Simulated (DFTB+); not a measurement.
# Geometry relaxation, with input and output: C₂H₈GeS₂ (part 1 of 5)

- system: C₂H₈GeS₂, SMILES C[S][GeH2][S]C
- method: GFN1-xTB, R-SCC, dispersion built in (DFTB+ 25.1)

The geometry: force field.

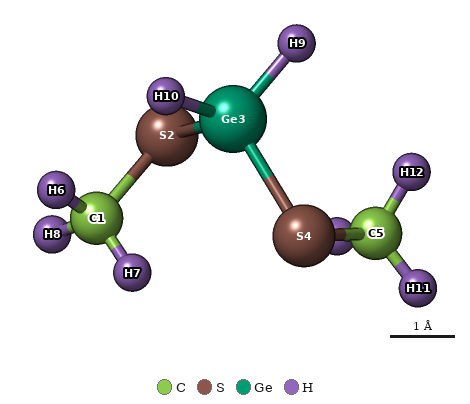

The structure as given in the input (ball-and-stick view, seen at a tilt; atoms are numbered from 1 in the order of the input). Sticks mark near contacts. Bond lengths as drawn: C–H 1.06 to 1.17 Å, C–S 1.84 to 1.85 Å, Ge–H 1.54 to 1.59 Å and Ge–S 2.20 to 2.23 Å.

**Input (dftb_in.hsd)**
```
Geometry = xyzFormat {
  <<< "mol.xyz"
}
Driver = ConjugateGradient {
  MovedAtoms = 1:-1
  MaxForceComponent = 0.001
  MaxSteps = 100
  AppendGeometries = Yes
}
Hamiltonian = xTB {
  Method = "GFN1-xTB"
}
Analysis = {
  PrintForces = Yes
}
Options = {
  WriteResultsTag = Yes
}
InputVersion = 25.1
```

**File mol.xyz**
```
13

C     -1.700700     0.341500     1.448400
S     -1.172000     1.402500     0.046400
Ge     0.937200     0.860900     0.331700
S      1.339300    -1.307700    -0.017700
C      0.815300    -1.221100    -1.789800
H     -1.270200     0.734100     2.379900
H     -1.489500    -0.680200     1.254000
H     -2.809700     0.517800     1.526700
H      1.853200     1.684700    -0.600100
H      1.392900     1.203200     1.821000
H      0.894200    -2.220300    -2.207700
H      1.515100    -0.509200    -2.285200
H     -0.284700    -0.841100    -1.892700
```

Launched with:
```bash
dftb+ > output.log
```

**The program's output**
```
|  DFTB+ development version (commit: a23bfb2)

Reading input file 'dftb_in.hsd'
Parser version: 14

--------------------------------------------------------------------------------
WARNING!
-> This driver is deprecated and will be removed in future versions.
Please use the GeometryOptimisation driver instead.
Path: dftbplusinput/Driver/ConjugateGradient
Line: 4-9 (File: dftb_in.hsd)

Processed input in HSD format written to 'dftb_pin.hsd'

Starting initialization...
--------------------------------------------------------------------------------
OpenMP threads:              1
Chosen random seed:          572843716
Current stacksize:           unlimited
Mode:                        Conjugate gradient relaxation
Self consistent charges:     Yes
SCC-tolerance:                 0.100000E-04
Max. scc iterations:                    100
Shell resolved Hubbard:      Yes
Spin polarisation:           No
Nr. of up electrons:            16.000000
Nr. of down electrons:          16.000000
Periodic boundaries:         No
Electronic solver:           Relatively robust
Mixer:                       Broyden mixer
Mixing parameter:                  0.200000
Nr. of chrg. vec. in memory:            100
Max. SCC-cycles:                        100
Nr. of moved atoms:                      13
Max. nr. of geometry steps:             100
Force tolerance:               0.100000E-02
tblite library version:      0.3.0
-> parametrization:          GFN1-xTB
-> repulsion:                Yes
-> dispersion:               Yes
-> halogen bonding:          Yes
-> electrostatics:           Yes
   -> isotropic:             Yes
   -> anisotropic:           No
   -> third-order:           Yes
Electronic temperature:              0.950045E-03 H      0.258520E-01 eV
Initial charges:             Set automatically (system chrg:   0.000E+00)
Included shells:             C:  s, p
                             S:  s, p, d
                            Ge:  s, p, d
                             H:  s, s2
Extra options:
                             Mulliken analysis
Force type                   original

--------------------------------------------------------------------------------

***  Geometry step: 0

 iSCC Total electronic   Diff electronic      SCC error
    1   -0.17487061E+02    0.00000000E+00    0.99208185E+00
    2   -0.17762351E+02   -0.17487061E+02    0.79143871E+00
    3   -0.17764755E+02   -0.27529022E+00    0.55869303E+00
    4   -0.17763852E+02   -0.24040132E-02    0.54386412E-01
    5   -0.17764978E+02    0.90322557E-03    0.13465988E-01
    6   -0.17765025E+02   -0.11262504E-02    0.69340267E-02
    7   -0.17765056E+02   -0.46577450E-04    0.38288268E-02
    8   -0.17765062E+02   -0.31039652E-04    0.14511352E-02
    9   -0.17765062E+02   -0.57040637E-05    0.83121606E-03
   10   -0.17765062E+02    0.14509618E-06    0.26413589E-03
   11   -0.17765062E+02   -0.25628021E-06    0.39472901E-04
   12   -0.17765062E+02   -0.13703275E-07    0.26424420E-04
   13   -0.17765062E+02   -0.31699798E-09    0.95152556E-05

Total Energy:                      -17.6497723995 H         -480.2747 eV
Extrapolated to 0K:                -17.6497723995 H         -480.2747 eV
Total Mermin free energy:          -17.6497723995 H         -480.2747 eV
Force related energy:              -17.6497723995 H         -480.2747 eV

Maximal force component:             0.385027E-01
Averaged force norm:                 0.253196E-01

--------------------------------------------------------------------------------

***  Geometry step: 1

 iSCC Total electronic   Diff electronic      SCC error
    1   -0.17803576E+02    0.00000000E+00    0.59716846E-01
    2   -0.17805163E+02   -0.38514548E-01    0.48578329E-01
    3   -0.17805232E+02   -0.15866021E-02    0.31130055E-01
    4   -0.17805263E+02   -0.69309489E-04    0.63218367E-02
    5   -0.17805265E+02   -0.30216817E-04    0.31525610E-02
    6   -0.17805265E+02   -0.22002549E-05    0.74087521E-03
    7   -0.17805265E+02   -0.47465574E-06    0.52118741E-03
    8   -0.17805265E+02   -0.10158350E-06    0.96229869E-04
    9   -0.17805265E+02   -0.87721549E-07    0.37280268E-04
   10   -0.17805265E+02   -0.20418263E-08    0.25275180E-04
   11   -0.17805265E+02   -0.10815171E-09    0.48528506E-05

Total Energy:                      -17.6375969259 H         -479.9434 eV
Extrapolated to 0K:                -17.6375969259 H         -479.9434 eV
Total Mermin free energy:          -17.6375969259 H         -479.9434 eV
Force related energy:              -17.6375969259 H         -479.9434 eV

Maximal force component:             0.118090E+00
Averaged force norm:                 0.597630E-01

--------------------------------------------------------------------------------

***  Geometry step: 2

 iSCC Total electronic   Diff electronic      SCC error
    1   -0.17782516E+02    0.00000000E+00    0.38084802E-01
    2   -0.17783149E+02    0.22749698E-01    0.30307273E-01
    3   -0.17783182E+02   -0.63350243E-03    0.19219920E-01
    4   -0.17783195E+02   -0.32693392E-04    0.42673521E-02
    5   -0.17783196E+02   -0.12651857E-04    0.20840727E-02
    6   -0.17783196E+02   -0.91934642E-06    0.72927189E-03
    7   -0.17783196E+02   -0.17658634E-06    0.21189239E-03
    8   -0.17783196E+02   -0.40683791E-07    0.51755579E-04
    9   -0.17783196E+02   -0.27916371E-07    0.19971322E-04
   10   -0.17783196E+02   -0.63100458E-09    0.97660244E-05

Total Energy:                      -17.6583423773 H         -480.5079 eV
Extrapolated to 0K:                -17.6583423773 H         -480.5079 eV
Total Mermin free energy:          -17.6583423773 H         -480.5079 eV
Force related energy:              -17.6583423773 H         -480.5079 eV

Maximal force component:             0.170468E-01
Averaged force norm:                 0.129115E-01

--------------------------------------------------------------------------------

***  Geometry step: 3

 iSCC Total electronic   Diff electronic      SCC error
    1   -0.17802676E+02    0.00000000E+00    0.23170330E-01
    2   -0.17803034E+02   -0.19479876E-01    0.22483928E-01
    3   -0.17803046E+02   -0.35817396E-03    0.15067101E-01
    4   -0.17803050E+02   -0.11901093E-04    0.25949353E-02
    5   -0.17803050E+02   -0.42096632E-05    0.13854508E-02
    6   -0.17803050E+02   -0.45247090E-06    0.32862292E-03
    7   -0.17803050E+02   -0.97083873E-07    0.22138875E-03
    8   -0.17803050E+02   -0.79837825E-08    0.28272018E-04
    9   -0.17803050E+02   -0.10351425E-07    0.52591423E-05

Total Energy:                      -17.6619868620 H         -480.6071 eV
Extrapolated to 0K:                -17.6619868620 H         -480.6071 eV
Total Mermin free energy:          -17.6619868620 H         -480.6071 eV
Force related energy:              -17.6619868620 H         -480.6071 eV

Maximal force component:             0.109294E-01
Averaged force norm:                 0.721034E-02

--------------------------------------------------------------------------------

***  Geometry step: 4

 iSCC Total electronic   Diff electronic      SCC error
    1   -0.17802142E+02    0.00000000E+00    0.11302984E-02
    2   -0.17802143E+02    0.90876040E-03    0.10544613E-02
    3   -0.17802143E+02   -0.82332773E-06    0.70978240E-03
    4   -0.17802143E+02   -0.27455656E-07    0.12406953E-03
    5   -0.17802143E+02   -0.94082786E-08    0.64274680E-04
    6   -0.17802143E+02   -0.10577423E-08    0.18190888E-04
    7   -0.17802143E+02   -0.22437163E-09    0.20656229E-05

Total Energy:                      -17.6619951429 H         -480.6073 eV
Extrapolated to 0K:                -17.6619951429 H         -480.6073 eV
Total Mermin free energy:          -17.6619951429 H         -480.6073 eV
Force related energy:              -17.6619951429 H         -480.6073 eV

Maximal force component:             0.978934E-02
Averaged force norm:                 0.674654E-02

--------------------------------------------------------------------------------

***  Geometry step: 5

 iSCC Total electronic   Diff electronic      SCC error
    1   -0.17810852E+02    0.00000000E+00    0.21851586E-01
    2   -0.17810984E+02   -0.87090973E-02    0.12351516E-01
    3   -0.17810988E+02   -0.13213944E-03    0.92217951E-02
    4   -0.17810989E+02   -0.38487852E-05    0.25697574E-02
    5   -0.17810989E+02   -0.14319937E-05    0.97659156E-03
    6   -0.17810989E+02   -0.25947496E-06    0.18794499E-03
    7   -0.17810989E+02   -0.39210576E-07    0.94075048E-04
    8   -0.17810989E+02   -0.91733554E-08    0.35657027E-04
    9   -0.17810989E+02   -0.10125412E-08    0.68139170E-05

Total Energy:                      -17.6618689526 H         -480.6039 eV
Extrapolated to 0K:                -17.6618689526 H         -480.6039 eV
Total Mermin free energy:          -17.6618689526 H         -480.6039 eV
Force related energy:              -17.6618689526 H         -480.6039 eV

Maximal force component:             0.161747E-01
Averaged force norm:                 0.111083E-01

--------------------------------------------------------------------------------

***  Geometry step: 6

 iSCC Total electronic   Diff electronic      SCC error
    1   -0.17806823E+02    0.00000000E+00    0.11380520E-01
    2   -0.17806859E+02    0.41659238E-02    0.63010186E-02
    3   -0.17806860E+02   -0.35868982E-04    0.48256102E-02
    4   -0.17806861E+02   -0.10830808E-05    0.13077310E-02
    5   -0.17806861E+02   -0.37932143E-06    0.55181151E-03
    6   -0.17806861E+02   -0.72353707E-07    0.10798825E-03
    7   -0.17806861E+02   -0.96667101E-08    0.28614491E-04
    8   -0.17806861E+02   -0.21834303E-08    0.19905523E-04
    9   -0.17806861E+02   -0.16915180E-09    0.36977301E-05

Total Energy:                      -17.6627569711 H         -480.6281 eV
Extrapolated to 0K:                -17.6627569711 H         -480.6281 eV
Total Mermin free energy:          -17.6627569711 H         -480.6281 eV
Force related energy:              -17.6627569711 H         -480.6281 eV

Maximal force component:             0.679947E-02
Averaged force norm:                 0.422075E-02

--------------------------------------------------------------------------------

***  Geometry step: 7

 iSCC Total electronic   Diff electronic      SCC error
    1   -0.17805199E+02    0.00000000E+00    0.69116866E-02
    2   -0.17805203E+02    0.16616582E-02    0.53475336E-02
    3   -0.17805205E+02   -0.40242512E-05    0.24086361E-02
    4   -0.17805205E+02   -0.15814883E-05    0.85339796E-03
    5   -0.17805205E+02   -0.28936924E-07    0.29528270E-03
    6   -0.17805205E+02   -0.84499394E-07    0.57525884E-04
    7   -0.17805205E+02   -0.12166407E-07    0.24732640E-04
    8   -0.17805205E+02   -0.66718187E-09    0.47292625E-05

Total Energy:                      -17.6631783445 H         -480.6395 eV
Extrapolated to 0K:                -17.6631783445 H         -480.6395 eV
Total Mermin free energy:          -17.6631783445 H         -480.6395 eV
Force related energy:              -17.6631783445 H         -480.6395 eV

Maximal force component:             0.497769E-02
Averaged force norm:                 0.318285E-02

--------------------------------------------------------------------------------

***  Geometry step: 8

 iSCC Total electronic   Diff electronic      SCC error
    1   -0.17805385E+02    0.00000000E+00    0.66338137E-03
    2   -0.17805385E+02   -0.18036289E-03    0.51385780E-03
    3   -0.17805385E+02   -0.36590272E-07    0.23302748E-03
    4   -0.17805385E+02   -0.14298955E-07    0.81737910E-04
    5   -0.17805385E+02   -0.26266278E-09    0.28037970E-04
    6   -0.17805385E+02   -0.78568263E-09    0.53123858E-05

Total Energy:                      -17.6631829740 H         -480.6397 eV
Extrapolated to 0K:                -17.6631829740 H         -480.6397 eV
Total Mermin free energy:          -17.6631829740 H         -480.6397 eV
Force related energy:              -17.6631829740 H         -480.6397 eV

Maximal force component:             0.446101E-02
Averaged force norm:                 0.285804E-02

--------------------------------------------------------------------------------

***  Geometry step: 9

 iSCC Total electronic   Diff electronic      SCC error
    1   -0.17804719E+02    0.00000000E+00    0.34470184E-02
    2   -0.17804722E+02    0.66626679E-03    0.16336421E-02
    3   -0.17804722E+02   -0.26133971E-05    0.13854505E-02
    4   -0.17804722E+02   -0.14945878E-06    0.49446707E-03
    5   -0.17804722E+02   -0.56268828E-07    0.56121066E-04
    6   -0.17804722E+02   -0.46443986E-08    0.22262199E-04
    7   -0.17804722E+02   -0.66980377E-09    0.60648538E-05

Total Energy:                      -17.6634537984 H         -480.6470 eV
Extrapolated to 0K:                -17.6634537984 H         -480.6470 eV
Total Mermin free energy:          -17.6634537984 H         -480.6470 eV
Force related energy:              -17.6634537984 H         -480.6470 eV

Maximal force component:             0.522235E-02
Averaged force norm:                 0.324450E-02

--------------------------------------------------------------------------------

***  Geometry step: 10

 iSCC Total electronic   Diff electronic      SCC error
    1   -0.17802771E+02    0.00000000E+00    0.55403479E-02
    2   -0.17802778E+02    0.19510977E-02    0.25364920E-02
    3   -0.17802779E+02   -0.74731578E-05    0.22012630E-02
    4   -0.17802779E+02   -0.38275324E-06    0.77843219E-03
    5   -0.17802779E+02   -0.15088596E-06    0.81972663E-04
    6   -0.17802779E+02   -0.11931142E-07    0.39049283E-04
    7   -0.17802779E+02   -0.15023041E-08    0.10046569E-04
    8   -0.17802779E+02   -0.25233149E-09    0.41991148E-05

Total Energy:                      -17.6627866333 H         -480.6289 eV
Extrapolated to 0K:                -17.6627866333 H         -480.6289 eV
Total Mermin free energy:          -17.6627866333 H         -480.6289 eV
Force related energy:              -17.6627866333 H         -480.6289 eV

Maximal force component:             0.179994E-01
Averaged force norm:                 0.938457E-02

--------------------------------------------------------------------------------

***  Geometry step: 11

 iSCC Total electronic   Diff electronic      SCC error
    1   -0.17804707E+02    0.00000000E+00    0.55015176E-02
    2   -0.17804714E+02   -0.19279652E-02    0.25230618E-02
    3   -0.17804715E+02   -0.73805301E-05    0.21851638E-02
    4   -0.17804715E+02   -0.39162118E-06    0.78275157E-03
    5   -0.17804715E+02   -0.15224975E-06    0.84630556E-04
    6   -0.17804715E+02   -0.11765984E-07    0.34774570E-04
    7   -0.17804715E+02   -0.16906476E-08    0.11352288E-04
    8   -0.17804715E+02   -0.21962165E-09    0.43228437E-05
```

Timing: the DFTB+ run behind this (13 atoms in its input) took 1.4 s on one thread of Intel Xeon Platinum 8488C (Sapphire Rapids). The host was shared, so the time is rough.
